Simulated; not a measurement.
# C2H5BFN: single point from an input written key by key

The task is a single point from an input written key by key, for C2H5BFN. SMILES: BC=C(N)F.

Computed with the Python package of the program. Level of theory: PBE0/def2-SVP.

## (1) The structure

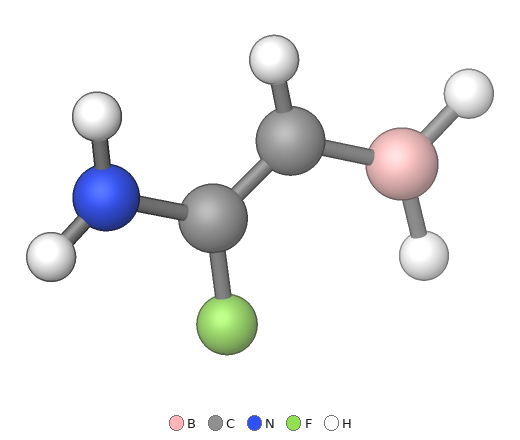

The starting structure, viewed from a chosen angle; boron pink, carbon grey, nitrogen blue, fluorine green, hydrogen white.

No structure file is read: the coordinates are typed or built in the script.

## (2) The script

Input file c2h5bfn.py:

```python
import dft as az
import numpy as np


def main() -> None:
    deck = {
        "crystal": {
            "periodic": [False, False, False],
            "atoms": [
                {"symbol": "B", "position_ang": [-1.6481, 0.2328, 0.928]},
                {"symbol": "C", "position_ang": [-0.5153, -0.3815, 0.1291]},
                {"symbol": "C", "position_ang": [0.5571, 0.3015, -0.2173]},
                {"symbol": "N", "position_ang": [1.7185, -0.3317, -0.9246]},
                {"symbol": "F", "position_ang": [0.7292, 1.6021, 0.1149]},
                {"symbol": "H", "position_ang": [-1.6548, 1.428, 1.2439]},
                {"symbol": "H", "position_ang": [-2.6216, -0.3653, 1.1901]},
                {"symbol": "H", "position_ang": [-0.5695, -1.4046, -0.1507]},
                {"symbol": "H", "position_ang": [1.5844, -1.3304, -1.1572]},
                {"symbol": "H", "position_ang": [2.5031, 0.198, -1.1532]},
            ],
        },
        "basis": {"gaussian": {"orbitals": "def2-SVP"}},
        "hamiltonian": {"xc": "pbe0"},
        "output": {"forces": True},
    }
    session = az.Session.from_dict(deck)
    report = session.plan(threads=1).execute().report

    print("reference energy %16.6f eV" % report["reference_energy_ev"])
    print("total energy     %16.6f eV" % report["free_energy_ev"])
    print("occupied orbitals outside the frozen core (up, down):", report["n_occupied"], " frozen:", report["n_frozen"], " virtual:", report["n_virtual"])
    symbols = ["B", "C", "C", "N", "F", "H", "H", "H", "H", "H"]
    state = report["mean_field"]["state"]
    print(f"mean field: {state['energy']['hartree']:.7f} Ha, <S^2> = {abs(state['spin_squared']):.4f}, stability: {state.get('stability', {}).get('kind')}")

    forces = np.array(report["forces_ev_ang"])
    print("largest force", round(float(np.linalg.norm(forces, axis=1).max()), 4), "eV/A, rms", round(float(np.sqrt((forces ** 2).mean())), 4))
    charges = report["charge_distribution"]
    dipole = np.array(charges["dipole_moment_e_ang"]) * 4.803205
    print("dipole (D): {:.3f} {:.3f} {:.3f}, length {:.3f}".format(*dipole, np.linalg.norm(dipole)))
    print("atom  Mulliken   Lowdin")
    for symbol, m, l in zip(symbols, charges["mulliken_charges_e"], charges["lowdin_charges_e"]):
        print(f"{symbol:4s} {m:9.3f} {l:8.3f}")


if __name__ == "__main__":
    main()
```

## (3) Launch

Run with:

```
$ python c2h5bfn.py
```

What it wrote:

```text
reference energy     -7024.136743 eV
total energy         -7024.136743 eV
occupied orbitals outside the frozen core (up, down): [19, 19]  frozen: 0  virtual: [76, 76]
mean field: -258.1322642 Ha, <S^2> = 0.0000, stability: minimum
largest force 6.041 eV/A, rms 1.7052
dipole (D): 3.026 -1.720 -1.969, length 3.999
atom  Mulliken   Lowdin
B       -0.014   -0.113
C       -0.153   -0.119
C        0.332   -0.021
N       -0.246    0.127
F       -0.182    0.124
H       -0.031   -0.023
H       -0.039   -0.032
H        0.024    0.025
H        0.168    0.043
H        0.140   -0.009
```

Wall time 4.1 s (1 thread of Arm Neoverse V1, shared host); peak memory 0.23 GiB.

## (4) What the engine kept of the run

From the engine's report, whether the script printed it or not:

| item | value |
| --- | --- |
| SCF cycles in all | 18 |
| orbitals | 95 |
| total energy (eV) | -7024.13674 |

## (5) The command-line twin

Run from a file, the same calculation prints its log.

Input file input.yaml:

```yaml
crystal:
  periodic: [false, false, false]
  atoms:
    - { symbol: B, position_ang: [-1.6481, 0.2328, 0.928] }
    - { symbol: C, position_ang: [-0.5153, -0.3815, 0.1291] }
    - { symbol: C, position_ang: [0.5571, 0.3015, -0.2173] }
    - { symbol: "N", position_ang: [1.7185, -0.3317, -0.9246] }
    - { symbol: F, position_ang: [0.7292, 1.6021, 0.1149] }
    - { symbol: H, position_ang: [-1.6548, 1.428, 1.2439] }
    - { symbol: H, position_ang: [-2.6216, -0.3653, 1.1901] }
    - { symbol: H, position_ang: [-0.5695, -1.4046, -0.1507] }
    - { symbol: H, position_ang: [1.5844, -1.3304, -1.1572] }
    - { symbol: H, position_ang: [2.5031, 0.198, -1.1532] }
basis:
  gaussian: { orbitals: def2-SVP }
hamiltonian:
  xc: pbe0
output:
  forces: true
```

Run with:

```
$ dft run input.yaml --threads 1 --pin off --max-ram 4096MiB --backend cpu --events-out ev --progress --plain --runs-dir out
```

What it wrote, shortened:

```text
Warning: RAYON_NUM_THREADS=1 ignored (pool sized by the plan → 1); use --threads N
[...]
Functional definition: PBE0
[...]
967 factors; integrals over basis functions are off by at most 1.3e-3 eV
[...]
mean field -7024.13671846 eV, -258.1322632725 hartree, gradient 4.7e-5 eV, S^2 0.000000; 0 other end points of the search recorded, 0 dependent functions left out
[...]
reference -7024.13674309 eV, -258.1322641779 hartree; 19, 19 occupied and 76, 76 virtual orbitals, 967 factors
Total energy: -7024.13674309 eV, -258.1322641779 hartree
Atom 0 at    -1.648100     0.232800     0.928000 Å, force     0.348024     1.346770    -0.297220 eV/Å
Atom 1 at    -0.515300    -0.381500     0.129100 Å, force    -2.052859     0.310087     1.157538 eV/Å
Atom 2 at     0.557100     0.301500    -0.217300 Å, force     5.188492    -0.148544    -1.967733 eV/Å
Atom 3 at     1.718500    -0.331700    -0.924600 Å, force    -5.413126     0.664609     2.598186 eV/Å
Atom 4 at     0.729200     1.602100     0.114900 Å, force     0.330937    -1.843952    -0.861109 eV/Å
Atom 5 at    -1.654800     1.428000     1.243900 Å, force     0.194914    -0.563538    -0.086003 eV/Å
Atom 6 at    -2.621600    -0.365300     1.190100 Å, force    -0.683824    -0.705436     0.286902 eV/Å
Atom 7 at    -0.569500    -1.404600    -0.150700 Å, force     0.126601    -1.138328    -0.425061 eV/Å
Atom 8 at     1.584400    -1.330400    -1.157200 Å, force     0.415644     1.208556     0.142938 eV/Å
Atom 9 at     2.503100     0.198000    -1.153200 Å, force     1.545198     0.869776    -0.548438 eV/Å
Dipole moment:     0.629973    -0.358034    -0.409988 e Å
```

Wall time 3.9 s (1 thread of Arm Neoverse V1, shared host); peak memory 0.16 GiB.

Script and command line differ by 0.000 meV in the energy.

## (6) Summary of results

```
     quantity          value
 total energy  -7024.1367 eV
largest force     6.041 eV/Å
dipole moment         4.00 D
```

**Reading.** Forces reach 6.04 eV/Å, so the atoms aren't at rest. Notes:
- The geometry is a force-field or estimated start, not a minimum of this method, and the basis set is short of its limit.
- The Löwdin charges here are taken after orthogonalising the functions within each atom; they differ from plain Löwdin charges, and their signs can be unphysical.
